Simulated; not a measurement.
# Amorphous germanium: pair distribution functions

Amorphous germanium at 5.08 g/cm³. 75 atoms were held at 3500 K as a melt, then quenched to 700 K at 20 K/ps, with Tersoff's potential (1989); the structure is a snapshot at 700 K. The density was set from the start. g(r) compares the number of pairs at each distance with that of a uniform spread of atoms; distances are smeared by 0.07 Å.

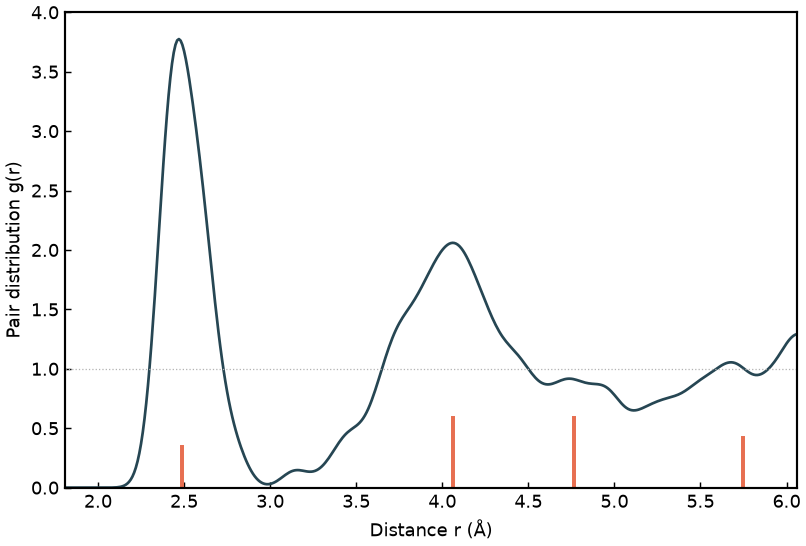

The Ge–Ge bonds average 2.53 Å, with a spread of 0.12 Å. Any cutoff between 2.85 and 3.09 Å counts the same neighbours: 4.13 for each Ge atom on average. Bars mark the neighbour shells that the diamond structure has at this density, taller where they hold more atoms. The second peak, at 4.1 Å, stands near the second shell but is broad; the third shell, at 4.8 Å, has no peak of its own. Beyond 6.1 Å, half the width of the box, the cell's own copies would show.

Values given without a source come from calculations.

Cost of the run (SCF and DOS, PBE, Ge, 75 atoms, k-mesh 1×1×1, cutoff 420 eV): 29 s of wall time on 4 threads of Intel Xeon Platinum 8488C (Sapphire Rapids), shared host.
